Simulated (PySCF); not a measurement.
Run report: C20H23F, core-level calculation

System: C20H23F.
Method: delta-SCF UKS SCAN, pcX-2 on the ionised atom, pcseg-1 elsewhere, spin-free X2C (atomic blocks) (PySCF 2.14.0).

The geometry comes from this level: GFN2-xTB. Figures and captions count atoms from 1; the log counts them from 0 in places.

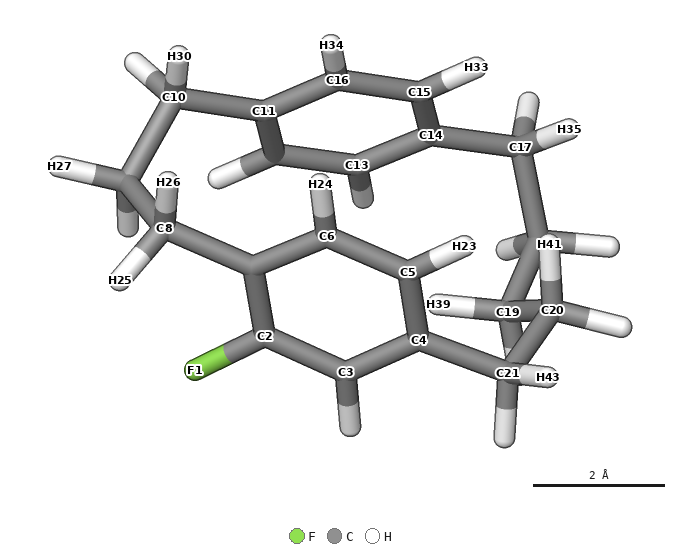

The structure (stick view, seen at a tilt; atoms are numbered from 1 in the order of the input).

**Input**
```
{"job": {"kind": "xps", "atoms": [0, 6]}, "charge": 0, "multiplicity": 1}
F     -1.958110     1.136152    -2.598306
C     -1.940733     0.603081    -1.351072
C     -1.841441    -0.769000    -1.238665
C     -1.824458    -1.357688     0.017639
C     -1.940438    -0.534802     1.130239
C     -2.046494     0.835840     0.994998
C     -2.028177     1.446334    -0.251507
C     -2.119594     2.935094    -0.413511
C     -0.847963     3.561970    -0.998589
C      0.348275     3.533867    -0.040881
C      0.932306     2.164290     0.165931
C      1.520810     1.479198    -0.890392
C      2.086147     0.232908    -0.704271
C      2.068417    -0.382295     0.542385
C      1.484689     0.305236     1.596835
C      0.936549     1.562115     1.415042
C      2.674251    -1.742495     0.759108
C      2.272323    -2.785770    -0.293614
C      0.785716    -2.767571    -0.643106
C     -0.128967    -3.094240     0.532393
C     -1.600790    -2.832625     0.179931
H     -1.779877    -1.366161    -2.135695
H     -1.945269    -0.974607     2.116569
H     -2.141243     1.452533     1.876320
H     -2.949386     3.163238    -1.088498
H     -2.335762     3.390755     0.554856
H     -1.066788     4.604066    -1.243710
H     -0.587247     3.053913    -1.926608
H      1.127025     4.181219    -0.455705
H      0.047658     3.952927     0.921979
H      1.545869     1.931638    -1.871817
H      2.551923    -0.265998    -1.541447
H      1.465482    -0.143366     2.580810
H      0.506769     2.081033     2.260516
H      2.395888    -2.097281     1.753310
H      3.765110    -1.649293     0.747761
H      2.839961    -2.609212    -1.209439
H      2.552026    -3.775138     0.075503
H      0.528755    -1.776303    -1.018332
H      0.605554    -3.486156    -1.446436
H      0.134206    -2.466873     1.383884
H      0.000455    -4.138549     0.823601
H     -2.236912    -3.217039     0.979860
H     -1.853216    -3.358555    -0.742420
```

The first line tells a small driver script what to run in PySCF; the rest is the geometry in Å.

Run as:
```bash
OMP_NUM_THREADS=1 python <driver script> task.json out
```

**What the program printed**
```
ground state, core basis on atom 0 (F), 440 functions
  cycle   1  E = -875.46861093  |g| = 9.28e-01
  cycle   2  E = -875.29781746  |g| = 1.28e+00
  cycle   3  E = -875.67718714  |g| = 2.14e-01
  cycle   4  E = -875.68611569  |g| = 1.10e-01
  cycle   5  E = -875.68918096  |g| = 4.19e-02
  cycle   6  E = -875.68959877  |g| = 1.50e-02
  cycle   7  E = -875.68965020  |g| = 5.37e-03
  cycle   8  E = -875.68965651  |g| = 2.07e-03
  cycle   9  E = -875.68965829  |g| = 8.29e-04
  cycle  10  E = -875.68965716  |g| = 3.64e-04
  E(ground) = -875.73370555 Eh
hole in F 1s of atom 0
  cycle   1  E = -849.32742427  |g| = 2.59e+00
  cycle   2  E = -847.29169000  |g| = 2.72e+00
  cycle   3  E = -847.51486491  |g| = 1.78e+00
  cycle   4  E = -850.05998281  |g| = 5.96e-01
  cycle   5  E = -850.18354219  |g| = 3.30e-01
  cycle   6  E = -850.22652728  |g| = 1.68e-01
  cycle   7  E = -850.23944686  |g| = 7.05e-02
  cycle   8  E = -850.24214117  |g| = 1.47e-02
  cycle   9  E = -850.24220904  |g| = 1.03e-02
  cycle  10  E = -850.24227127  |g| = 1.97e-03
  cycle  11  E = -850.24227433  |g| = 1.30e-03
  E(ion) = -850.29258675 Eh   <S^2> = 0.7572   hole on atom = 1.000   binding energy = 692.288 eV
ground state, core basis on atom 6 (C), 440 functions
  cycle   1  E = -875.64659687  |g| = 9.34e-02
  cycle   2  E = -875.64468332  |g| = 1.31e-01
  cycle   3  E = -875.64735999  |g| = 2.20e-02
  cycle   4  E = -875.64741817  |g| = 1.11e-02
  cycle   5  E = -875.64745118  |g| = 2.94e-03
  cycle   6  E = -875.64745482  |g| = 6.43e-04
  cycle   7  E = -875.64745543  |g| = 1.76e-04
  E(ground) = -875.68981213 Eh
hole in C 1s of atom 6
  cycle   1  E = -864.39425833  |g| = 1.53e+00
  cycle   2  E = -862.22229196  |g| = 2.44e+00
  cycle   3  E = -864.72722924  |g| = 6.75e-01
  cycle   4  E = -864.85201621  |g| = 5.05e-01
  cycle   5  E = -864.96964613  |g| = 2.10e-01
  cycle   6  E = -864.99337590  |g| = 7.05e-02
  cycle   7  E = -864.99549503  |g| = 2.03e-02
  cycle   8  E = -864.99567491  |g| = 1.10e-02
  cycle   9  E = -864.99576953  |g| = 5.32e-03
  cycle  10  E = -864.99581593  |g| = 4.32e-03
  cycle  11  E = -864.99586959  |g| = 3.40e-03
  cycle  12  E = -864.99591413  |g| = 2.75e-03
  cycle  13  E = -864.99596038  |g| = 1.83e-03
  cycle  14  E = -864.99597446  |g| = 1.23e-03
  E(ion) = -865.03748298 Eh   <S^2> = 0.8061   hole on atom = 1.000   binding energy = 289.865 eV
```

**Summary**

```tsv
quantity	value
outcome	converged
hardware	1 CPU thread, shared host
wall time	7.3 min
peak memory	0.83 GiB
```

Hardware used: one thread of Arm Neoverse N1. The machine was shared with other jobs.
